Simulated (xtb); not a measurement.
# C2H7BOS (SMILES BSCOC): GFN2-xTB

Wanted: a structure relaxation of C2H7BOS. 

The results are computed with xtb 6.7.1.

1 further run of the same task is left out (set aside as unsound or not needed).

**1. The molecule**

C2H7BOS: 12 atoms, total charge 0, spin state singlet. As SMILES, `BSCOC`. The shape comes from a force field and isn't a relaxed structure. This is one conformer, not always the lowest. The run starts from this shape.

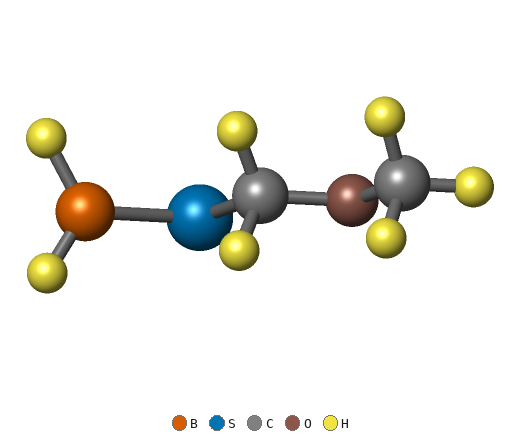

Viewed from a chosen angle; boron orange, sulfur blue, carbon grey, oxygen brown, hydrogen yellow.

**2. A structure relaxation at GFN2-xTB**

Input file coord:

```
$coord
     -0.596586537544      4.061777332271      3.168125847935  b
     -2.637490752140      1.256100955039      2.358756148758  s
     -0.379834951050     -0.020975959983      0.135682335748  c
     -1.120985537128     -2.297529022320     -0.819007302413  o
      0.510981944099     -3.356342569948     -2.554720747882  c
      0.772520039747      4.112421992411      4.829384084094  h
     -0.862659975892      6.010840857210      1.940559757378  h
      1.557134326692     -0.314450427138      1.189204650227  h
     -0.013983973322      1.403688565372     -1.307123560404  h
      0.826566206911     -2.054321270081     -4.110910211511  h
      2.310190187355     -3.775861769615     -1.525008982573  h
     -0.220908983969     -5.129283620072     -3.240691331121  h
$end
```

Launch:

```
$ xtb coord -c 0 --gfn 2 --json --opt > xtb.out
```

Output:

```text
* xtb version 6.7.1
[...]
          :  # basis functions                  33          :
[...]
          :  # electrons                        30          :
[...]
          :  Hamiltonian                  GFN2-xTB          :
[...]
          :  net charge                          0          :
          :  unpaired electrons                  0          :
[...]
   *** convergence criteria satisfied after 13 iterations ***
[...]
   *** GEOMETRY OPTIMIZATION CONVERGED AFTER 56 ITERATIONS ***
[...]
   *** convergence criteria satisfied after 3 iterations ***
[...]
         ::                     SUMMARY                     ::
         :::::::::::::::::::::::::::::::::::::::::::::::::::::
         :: total energy             -16.398770201998 Eh    ::
         :: gradient norm              0.000783955845 Eh/a0 ::
         :: HOMO-LUMO gap              4.115910279198 eV    ::
         ::.................................................::
         :: SCC energy               -16.540056032057 Eh    ::
         :: -> isotropic ES            0.040169450492 Eh    ::
         :: -> anisotropic ES          0.001195757445 Eh    ::
         :: -> anisotropic XC          0.002555711662 Eh    ::
         :: -> dispersion             -0.006614818227 Eh    ::
         :: repulsion energy           0.141285830059 Eh    ::
         :: add. restraining           0.000000000000 Eh    ::
         :: total charge              -0.000000000000 e     ::
         :::::::::::::::::::::::::::::::::::::::::::::::::::::
[...]
        15        2.0000           -0.3970366             -10.8039 (HOMO)
        16                         -0.2457796              -6.6880 (LUMO)
[...]
     #   Z          covCN         q      C6AA      α(0)
     1   5 b        2.782     0.265    17.394     6.973
     2  16 s        1.887    -0.161   147.835    20.464
     3   6 c        3.703     0.129    18.622     6.170
     4   8 o        1.718    -0.306    19.086     5.899
     5   6 c        3.659     0.040    20.170     6.445
     6   1 h        0.940    -0.085     5.061     3.517
     7   1 h        0.940    -0.088     5.153     3.549
     8   1 h        0.924     0.040     2.450     2.448
     9   1 h        0.923     0.031     2.574     2.509
    10   1 h        0.924     0.032     2.554     2.499
    11   1 h        0.924     0.034     2.532     2.488
    12   1 h        0.925     0.068     2.109     2.271
[...]
     #   Z sym  total        # sym  WBO       # sym  WBO       # sym  WBO
 ---------------------------------------------------------------------------
     1   5 b    3.330 --     2 s    1.347     7 h    0.983     6 h    0.978
     2  16 s    2.374 --     1 b    1.347     3 c    0.970
     3   6 c    3.953 --     4 o    1.007     2 s    0.970     8 h    0.967
                             9 h    0.966
     4   8 o    2.084 --     3 c    1.007     5 c    0.982
     5   6 c    3.947 --     4 o    0.982    12 h    0.978    10 h    0.978
                            11 h    0.977
     6   1 h    0.993 --     1 b    0.978
     7   1 h    0.992 --     1 b    0.983
     8   1 h    0.998 --     3 c    0.967
     9   1 h    0.999 --     3 c    0.966
    10   1 h    0.999 --     5 c    0.978
    11   1 h    0.999 --     5 c    0.977
[...]
molecular dipole:
                 x           y           z       tot (Debye)
 q only:        0.331      -0.216      -0.608
   full:        0.308      -0.268      -1.070       2.912
molecular quadrupole (traceless):
[...]
          | TOTAL ENERGY              -16.398770201998 Eh   |
          | GRADIENT NORM               0.000783955845 Eh/α |
          | HOMO-LUMO GAP               4.115910279198 eV   |
           -------------------------------------------------
[...]
```

Standard error:

```text
normal termination of xtb
```

Wall time 0.33 s (1 thread of Intel Xeon Platinum 8488C (Sapphire Rapids), shared host).

Steps, from the record of the run:

| step | energy from the first frame kept (eV) |
| --- | --- |
| 0 | 0.0000 |
| 3 | -0.2534 |
| 6 | -0.5191 |
| 9 | -0.8369 |
| 12 | -1.0493 |
| 15 | -1.1218 |
| 18 | -1.1255 |
| 21 | -1.1262 |
| 24 | -1.1292 |
| 27 | -1.1341 |
| 30 | -1.1422 |
| 33 | -1.1518 |
| 36 | -1.1690 |
| 39 | -1.1901 |
| 42 | -1.1999 |
| 45 | -1.2141 |
| 48 | -1.2208 |
| 51 | -1.2250 |
| 54 | -1.2260 |
| 55 | -1.2260 |

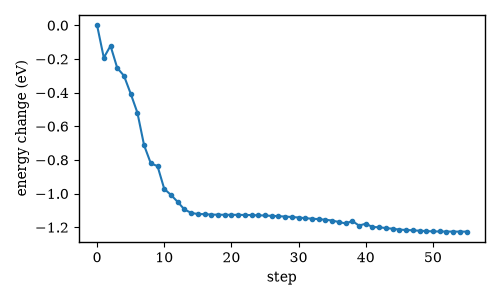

Energy along the run.

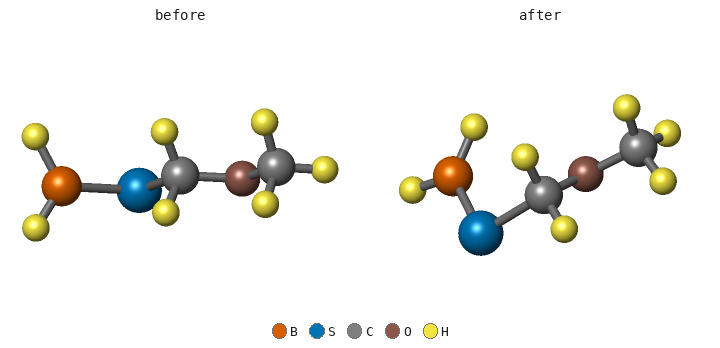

Before and after, at one scale.

After the run. Bond lengths: B1–S2 1.747 Å, S2–C3 1.828 Å, C3–O4 1.394 Å, O4–C5 1.406 Å, B1–H6 1.166 Å, B1–H7 1.166 Å, C3–H8 1.099 Å, C3–H9 1.100 Å, C5–H10 1.097 Å, C5–H11 1.097 Å, C5–H12 1.088 Å. Some angles: B1–S2–C3 103.2°, S2–C3–O4 108.5°, C3–O4–C5 113.0°, S2–B1–H6 116.6°, S2–B1–H7 120.2°, S2–C3–H8 106.6°, S2–C3–H9 108.8°, O4–C3–H8 111.7°, O4–C3–H9 111.8°, O4–C5–H10 111.2°.

**3. What came out**

At GFN2-xTB:

| quantity | value |
| --- | --- |
| total energy at the end | -16.39877 Eh |
| dipole moment | 2.91 D |
| HOMO energy | -10.80 eV |
| LUMO energy | -6.69 eV |
| HOMO–LUMO gap | 4.12 eV |
| dispersion energy | -17.37 kJ/mol |
| mean polarisability (D4 model) | 65.2 bohr³ |

**Reading.** At the final geometry: Bond lengths: B1–S2 1.747 Å, S2–C3 1.828 Å, C3–O4 1.394 Å, O4–C5 1.406 Å, B1–H6 1.166 Å, B1–H7 1.166 Å, C3–H8 1.099 Å, C3–H9 1.100 Å, C5–H10 1.097 Å, C5–H11 1.097 Å, C5–H12 1.088 Å. Some angles: B1–S2–C3 103.2°, S2–C3–O4 108.5°, C3–O4–C5 113.0°, S2–B1–H6 116.6°, S2–B1–H7 120.2°, S2–C3–H8 106.6°, S2–C3–H9 108.8°, O4–C3–H8 111.7°, O4–C3–H9 111.8°, O4–C5–H10 111.2°. The optimisation took 56 steps and changed the energy by -1.226 eV. Mulliken charges run from -0.31 on O4 to +0.26 on B1.
